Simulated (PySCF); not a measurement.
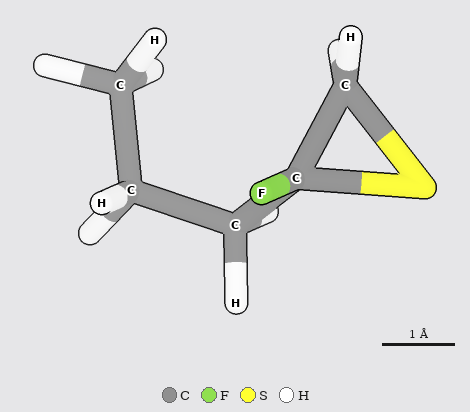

Fig. 1: The input geometry (stick view, seen at a tilt). Bond lengths as drawn: C–C 1.48 to 1.53 Å, C–F 1.36 Å, C–H 1.08 to 1.09 Å and C–S 1.81 Å.

Run report: C5H9FS, NMR shielding calculation

System: C5H9FS.
Method: GIAO HSE06/6-31++G** NMR shielding, non-relativistic, gas phase (PySCF 2.14.0).

The geometry comes from this level: GFN2-xTB. It belongs to a series of runs on one base structure; here: HSE06/6-31++G**; guess atom. Figures and captions count atoms from 1; the log counts them from 0 in places.

The input:
```
{"job": {"kind": "nmr", "xc": "HSE06", "basis": "6-31++G**", "pop": true, "scf": {"guess": "atom"}}, "charge": 0, "multiplicity": 1}
C      1.505833     0.819791     0.454398
C      1.293452    -0.358432    -0.488168
C     -0.007541    -1.123015    -0.217153
C     -1.228385    -0.282089    -0.483225
F     -1.265948     0.170668    -1.768100
C     -1.833732     0.617179     0.524160
S     -2.820728    -0.853948     0.157293
H      1.472140     0.495053     1.492405
H      0.746794     1.583293     0.302341
H      2.478355     1.269751     0.271095
H      1.288070    -0.002875    -1.520217
H      2.121502    -1.061303    -0.380363
H     -0.049108    -1.999421    -0.868555
H     -0.044227    -1.464245     0.818599
H     -2.260238     1.549819     0.178483
H     -1.403836     0.648717     1.515596
```

The first line tells a small driver script what to run in PySCF; the rest is the geometry in Å.

Launched with:
```bash
OMP_NUM_THREADS=1 python <driver script> task.json out
```

Log:
```
final grid: 127744 points
cycle   1  E = -693.0156503920  dE =  2.080e+00  |g| = 1.395e+00  |ddm| = 6.435e+00
cycle   2  E = -692.3348796285  dE =  6.808e-01  |g| = 2.041e+00  |ddm| = 1.768e+01
cycle   3  E = -693.5146111722  dE = -1.180e+00  |g| = 2.744e-01  |ddm| = 1.712e+01
cycle   4  E = -693.5310378844  dE = -1.643e-02  |g| = 1.465e-01  |ddm| = 1.532e+00
cycle   5  E = -693.5367848496  dE = -5.747e-03  |g| = 2.894e-02  |ddm| = 4.077e-01
cycle   6  E = -693.5369946257  dE = -2.098e-04  |g| = 6.624e-03  |ddm| = 1.118e-01
cycle   7  E = -693.5370058370  dE = -1.121e-05  |g| = 1.610e-03  |ddm| = 2.505e-02
cycle   8  E = -693.5370063502  dE = -5.132e-07  |g| = 6.659e-04  |ddm| = 5.436e-03
cycle   9  E = -693.5370064298  dE = -7.961e-08  |g| = 1.343e-04  |ddm| = 1.685e-03
cycle  10  E = -693.5370064330  dE = -3.236e-09  |g| = 3.446e-05  |ddm| = 4.186e-04
cycle  11  E = -693.5370064333  dE = -2.447e-10  |g| = 1.116e-05  |ddm| = 1.133e-04
converged SCF energy = -693.5370064333

GIAO shielding tensors (ppm)
atom      isotropic    diamagn.    paramagn.     s11        s22        s33       span
  0 C      182.471     246.079     -63.608    170.649    181.259    195.506     24.857
  1 C      174.835     246.935     -72.100    164.195    176.273    184.037     19.842
  2 C      153.505     248.990     -95.485    134.176    155.099    171.242     37.066
  3 C      103.861     249.973    -146.111     52.474     96.337    162.773    110.298
  4 F      356.336     469.985    -113.649    313.360    341.970    413.678    100.318
  5 C      165.442     255.792     -90.350    140.624    172.681    183.021     42.398
  6 S      677.679    1045.700    -368.021    253.660    703.428   1075.948    822.289
  7 H       31.146      30.161       0.985     27.491     29.029     36.919      9.428
  8 H       30.493      30.432       0.061     25.272     31.480     34.727      9.455
  9 H       30.607      29.639       0.969     25.722     27.851     38.249     12.527
 10 H       29.704      29.993      -0.289     25.420     28.940     34.752      9.332
 11 H       30.210      29.829       0.381     24.316     29.066     37.247     12.931
 12 H       28.635      28.822      -0.187     23.238     29.241     33.426     10.189
 13 H       30.301      30.970      -0.669     25.124     30.630     35.150     10.025
 14 H       28.813      29.010      -0.197     23.567     26.142     36.729     13.162
 15 H       29.387      30.240      -0.854     24.701     26.506     36.954     12.253
```

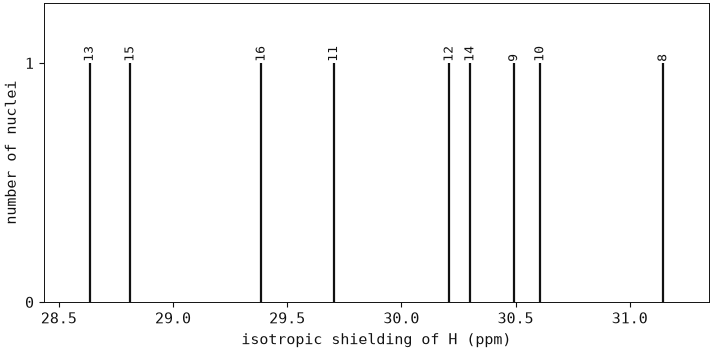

Fig. 2: Isotropic shieldings of the hydrogen nuclei in this fixed geometry, labelled by atom number; shielding grows to the right, so chemical shift grows to the left. The least shielded is H13 (28.6 ppm), the most shielded H8 (31.1 ppm).

Key numbers:

```json
{"quantity": "outcome", "value": "converged"}
{"quantity": "total energy", "value": "−693.537006 hartree"}
{"quantity": "HOMO", "value": "−6.43 eV"}
{"quantity": "LUMO", "value": "−0.59 eV"}
{"quantity": "dipole moment", "value": "2.50 D"}
{"quantity": "isotropic shielding, C", "value": "103.9 to 182.5 ppm"}
{"quantity": "isotropic shielding, F", "value": "356.3 ppm"}
{"quantity": "isotropic shielding, S", "value": "677.7 ppm"}
{"quantity": "isotropic shielding, H", "value": "28.6 to 31.1 ppm"}
{"quantity": "hardware", "value": "1 CPU thread, shared host"}
{"quantity": "wall time", "value": "43 s"}
{"quantity": "peak memory", "value": "0.92 GiB"}
```

Remarks:

Settings chosen away from the usual ones: HSE06/6-31++G**; guess atom.

Hardware: one thread of Arm Neoverse V2. The machine was shared with other jobs.
